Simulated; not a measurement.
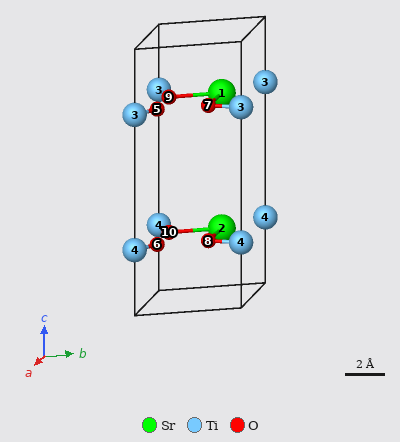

**Figure 1.** The input geometry (ball-and-stick view of the cell of the calculation, with the vacuum cut short, seen slightly off an axis; atoms are numbered from 1 in the order of the input).

# Single-point calculation of SrTiO3

System: SrTiO3 (P-6m2, 10 atoms in the cell).
Method: DFT PBE, scalar-relativistic, plane waves, PAW, no spin polarisation.

The structure was made by a generator, so it may or may not be a known phase. Figures and captions count atoms from 1; the log counts them from 0 in places.

## Output
```
Engine: dft, x86_64-unknown-linux-gnu
Pseudopotentials: kind: paw
Pseudopotential: Sr, paw, valence charge 10, recommended cutoff 420 eV (normal), Sr.paw
Pseudopotential: Ti, paw, valence charge 12, recommended cutoff 420 eV (normal), Ti.paw
Pseudopotential: O, paw, valence charge 6, recommended cutoff 420 eV (normal), O.paw
Functional definition: PBE
  parameter kappa = 0.804
  parameter beta = 0.06672455060314922
  exchange = pbe_x(kappa = kappa, mu = beta*pi^2/3)
  correlation = pbe_c(beta = beta)
Crystal: 10 atoms, lattice volume = 420.770 Å³
Basis set: ecut = 420 eV, 8233 PW (Γ), exchange–correlation on 80×80×200 points (8 copies of the dense FFT grid, shifted against one another)
Bands: 50, of which v1, the nominal top of the filled ones, is band 40 counted from 1 (39 counted from 0)
Symmetry: 24 space group operations
Space group: P-6m2 (ITA 187), of the structure as read, at distance tolerance 7.5e-5 Å
k-points: 3 of 9 (time reversal used)
Non-local potential: Sr, projectors of the file, l = 0: 3, l = 1: 2, l = 2: 2
Non-local potential: Ti, projectors of the file, l = 0: 3, l = 1: 2, l = 2: 3, l = 3: 1
Non-local potential: O, projectors of the file, l = 0: 2, l = 1: 2, l = 2: 1
PAW form: soft (Blöchl's): semilocal exchange-correlation on the pseudo side does not see the compensation charge
PAW one-centre angular grid: Sr, 110 points (default); XC on 64 Gauss nodes
PAW one-centre angular grid: Ti, 590 points (default); XC on 64 Gauss nodes
PAW one-centre angular grid: O, 110 points (default); XC on 64 Gauss nodes
Initial density: superposition of atomic densities (neutral atoms: chi_scale 0, normalization atom), corrected by the library's trained network
Initial wavefunctions: pseudopotential atomic-orbital guess
Functional: x = pbe(κ = 0.804, μ = 0.2195149727645171), c = pbe(β = 0.06672455060314922)
SCF iter   1: F=—  HF=-15497.704883 eV  |F-HF|=—  |Δ(HF+E_count)|=         —  Δρ=4.63e-3  dr2=1.49e-1  ethr=1.77e-3  ⟨swp⟩=9.0  Hψ=727  notcnv=0
preconditioner: auto → Resta (q_TF=auto, 2.069 Å⁻¹)  ε∞=2.6  [insulator: Δε(μ)=1.657 eV  Ē_g=11.170 eV  σ=0.100 eV  W_gap=1.00  n_scr=50 (ndim 8)  ℏωp=14.0 eV  f_vac=0.532  D(μ)=0.00/eV (n_scr^D=0)  ε∞_Penn≈2.6  vacuum switching on, ρ_ref=9.0e-3 e/Å³]
SCF iter   2: F=—  HF=-15497.730634 eV  |F-HF|=—  |Δ(HF+E_count)|=   2.58e-2  Δρ=5.47e-3  dr2=1.26e-1  ethr=1.86e-4  ⟨swp⟩=2.7  Hψ=252  notcnv=0  defer=7
SCF iter   3: F=—  HF=-15497.722472 eV  |F-HF|=—  |Δ(HF+E_count)|=   8.16e-3  Δρ=2.10e-3  dr2=3.54e-2  ethr=1.57e-4  ⟨swp⟩=2.7  Hψ=222  notcnv=0  defer=5
automatic band count: iteration 3 solves 49 bands in place of 50: the levels show a gap, and the empty bands left out lie too high to hold charge; the band table lists the bands solved (type scf.n_extra_bands for more)
SCF iter   4: F=—  HF=-15497.726349 eV  |F-HF|=—  |Δ(HF+E_count)|=   3.88e-3  Δρ=9.01e-4  dr2=5.75e-3  ethr=4.43e-5  ⟨swp⟩=3.0  Hψ=220  notcnv=0  defer=5
SCF iter   5: F=—  HF=-15497.726497 eV  |F-HF|=—  |Δ(HF+E_count)|=   1.47e-4  Δρ=2.46e-4  dr2=3.66e-4  ethr=7.19e-6  ⟨swp⟩=2.0  Hψ=191  notcnv=0  defer=5
SCF iter   6: F=—  HF=-15497.726568 eV  |F-HF|=—  |Δ(HF+E_count)|=   7.17e-5  Δρ=4.07e-5  dr2=6.96e-6  ethr=4.57e-7  ⟨swp⟩=2.3  Hψ=223  notcnv=0  defer=5
SCF iter   7: F=—  HF=-15497.726342 eV  |F-HF|=—  |Δ(HF+E_count)|=   2.26e-4  Δρ=1.68e-5  dr2=7.45e-7  ethr=8.70e-9  ⟨swp⟩=2.3  Hψ=257  notcnv=0  defer=5
SCF iter   8: F=-15497.726342 eV  HF=-15497.726342 eV  |F-HF|=4.18e-8  |Δ(HF+E_count)|=   2.38e-7  Δρ=4.11e-6  dr2=6.40e-8  ethr=1.25e-10  ⟨swp⟩=11.0  Hψ=746  notcnv=0
SCF 1 converged in 8 iterations: F = -15497.726342 eV  dr2 = 6.40e-8
  greatest PAW one-centre occupation: 0.999 electrons in one spin orbital (limit 2), on the Ti atom at site 3 (counted from 0), in its partial waves of l = 0
SCF converged after 8 iterations
Free energy (F): -15497.726342 eV
Harris-Foulkes:  -15497.726342 eV  (|F-HF|=4.18e-8)
Internal energy: -15497.726342 eV  (E = F + TS)
E sigma→0 (E₀):  -15497.726342 eV
Fermi energy:    0.602021 eV
--- Per-component energies (eV) ---
  E_band       = -1187.172214
  E_kinetic    = 2080.708027
  E_local      = -12957.044959  (includes V_loc(G=0)·N_el)
  E_nonlocal   = 703.193703
  E_hartree    = 5375.195487
  E_xc         = -982.555244
  E_vxc        = -1129.688135  (∫ρ·V_xc dr)
  E_paw        = -8430.710847  (= ΣΔE_a)
  E_vpaw       = -634.752688  (= ΣTr[D̂ρ^β])
  E_aug_tail   = 0.014623  (compensation charges beyond the density's cutoff)
  E_ewald      = -1286.527130
  E_smearing   = -0.000000  (= −TS)
  E_closure    = 0.000000  (closes the sum)
  Σ components = -15497.726342   (vs F -15497.726342, Δ=0.00e0)
--- Forces (eV/Å), atoms counted from 1 ---
  atom   1  Sr     0.00000000    -0.00000000     0.00000000
  atom   2  Sr     0.00000000    -0.00000000    -0.00000000
  atom   3  Ti     0.00000000    -0.00000000     0.00000000
  atom   4  Ti     0.00000000    -0.00000000     0.00000000
  atom   5  O      0.00084060    -0.00048532     0.00000000
  atom   6  O      0.00084060    -0.00048532     0.00000000
  atom   7  O     -0.00000000     0.00097064    -0.00000000
  atom   8  O     -0.00000000     0.00097064    -0.00000000
  atom   9  O     -0.00084060    -0.00048532     0.00000000
  atom  10  O     -0.00084060    -0.00048532     0.00000000
  max |Σ_I F_I| component: 3.65e-16 eV/Å
--- Stress (GPa, compression-positive) ---
        0.009688       0.000000       0.000000
        0.000000       0.009688       0.000000
        0.000000       0.000000       0.049496
  P = ⅓ Tr σ = 0.0230 GPa (0.230 kbar)
--- Band table (eV) ---
  k-point 0: bands = ["-55.1161", "-55.1161", "-35.1174", "-35.1174", "-31.6683", "-31.6683", "-31.6410", "-31.6410", "-31.6410", "-31.6410", "-17.3288", "-17.3288", "-16.9427", "-16.9427", "-16.9427", "-16.9427", "-16.0210", "-16.0210", "-15.1364", "-15.1364", "-15.1364", "-15.1364", "-2.3453", "-2.3447", "-2.2523", "-2.2523", "-2.2519", "-2.2519", "-1.7203", "-1.7203", "-1.7184", "-1.7184", "-1.6035", "-1.5703", "-0.6268", "-0.6268", "-0.6265", "-0.6265", "-0.3618", "-0.3618", "1.3120", "1.8026", "3.0880", "3.5044", "3.8529", "3.8529", "3.8806", "3.8893", "3.8893"]
  k-point 1: bands = ["-55.1161", "-55.1161", "-35.1177", "-35.1177", "-31.6683", "-31.6683", "-31.6411", "-31.6411", "-31.6405", "-31.6405", "-17.3285", "-17.3284", "-17.0937", "-17.0937", "-16.9653", "-16.9653", "-15.7273", "-15.7273", "-15.2445", "-15.2445", "-15.0917", "-15.0917", "-2.9411", "-2.9398", "-2.3186", "-2.3182", "-1.9779", "-1.9687", "-1.8881", "-1.8875", "-1.7558", "-1.7531", "-1.3457", "-1.3257", "-1.0892", "-1.0890", "-0.7384", "-0.7377", "-0.1253", "-0.1250", "1.7684", "2.1295", "3.2119", "3.5564", "3.6961", "4.0571", "4.1232", "4.1406", "4.1770"]
  k-point 2: bands = ["-55.1161", "-55.1161", "-35.1178", "-35.1178", "-31.6683", "-31.6682", "-31.6416", "-31.6416", "-31.6399", "-31.6399", "-17.3283", "-17.3282", "-17.1025", "-17.1025", "-17.0319", "-17.0319", "-15.5664", "-15.5664", "-15.2661", "-15.2660", "-15.1265", "-15.1265", "-3.0513", "-3.0498", "-2.5794", "-2.5788", "-2.0648", "-2.0573", "-1.7462", "-1.7419", "-1.6538", "-1.6535", "-1.2835", "-1.2662", "-1.1646", "-1.1640", "-0.8073", "-0.8073", "-0.1474", "-0.1458", "2.1182", "2.3272", "2.9962", "3.5800", "4.1298", "4.2227", "4.2237", "4.2329", "4.4204"]
```

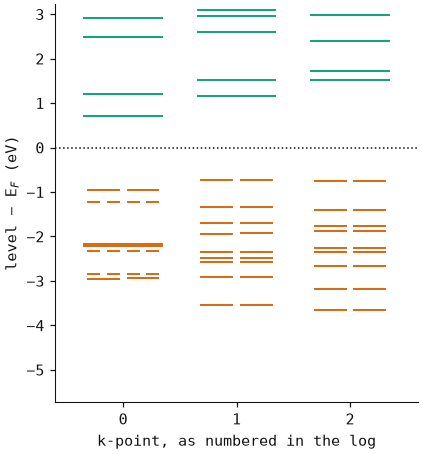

**Figure 2.** Kohn–Sham levels near the Fermi level (dotted) at the few k-points that the log prints; levels within 0.02 eV of each other stand side by side. Among these points the highest filled and lowest empty levels are 1.44 eV apart, which is the gap on the mesh.

This output came from the following input.

## Input file
```yaml
crystal:
  lattice:
    - [5.7979418354, 0.0, 0.0]
    - [-2.8989709177, 5.0211649192, 0.0]
    - [0.0, 0.0, 14.4532692072]
  atoms:
    - { symbol: Sr, position: [0.3333333333, 0.6666666667, 0.0] }
    - { symbol: Sr, position: [0.3333333333, 0.6666666667, 0.5] }
    - { symbol: Ti, position: [0.0, 0.0, 0.0] }
    - { symbol: Ti, position: [0.0, 0.0, 0.5] }
    - { symbol: O, position: [0.8270519717, 0.1729480283, 0.0] }
    - { symbol: O, position: [0.8270519717, 0.1729480283, 0.5] }
    - { symbol: O, position: [0.8270519717, 0.6541039434, 0.0] }
    - { symbol: O, position: [0.8270519717, 0.6541039434, 0.5] }
    - { symbol: O, position: [0.3458960566, 0.1729480283, 0.0] }
    - { symbol: O, position: [0.3458960566, 0.1729480283, 0.5] }
basis:
  ecutwfc: 420
kpoints:
  mp_grid: { grid: [3, 3, 1] }
hamiltonian:
  xc: pbe
scf:
  occupations: { method: gaussian, width: 0.1 }
  lower_state_search: "off"
output:
  forces: true
  stress: true
  eigenvalues: true
```

Launch command:
```bash
dft run input.yaml --threads 1 --pin off --max-ram 2560MiB --backend cpu --events-out ev --progress --plain --runs-dir out
```

## Key numbers

```tsv
quantity	value
outcome	converged
space group (tolerance 0.01 Å)	P-6m2 (187)
electrons treated	80
free energy	−15497.7263 eV
Fermi energy	0.602 eV
gap on the k-point mesh	1.44 eV
pressure	0.02 GPa
largest force (length of the vector)	0.001 eV/Å
hardware	1 thread of Intel Xeon @ 2.70GHz, 189 GiB of memory available, shared host
wall time	7.9 s
peak memory	0.53 GiB
```
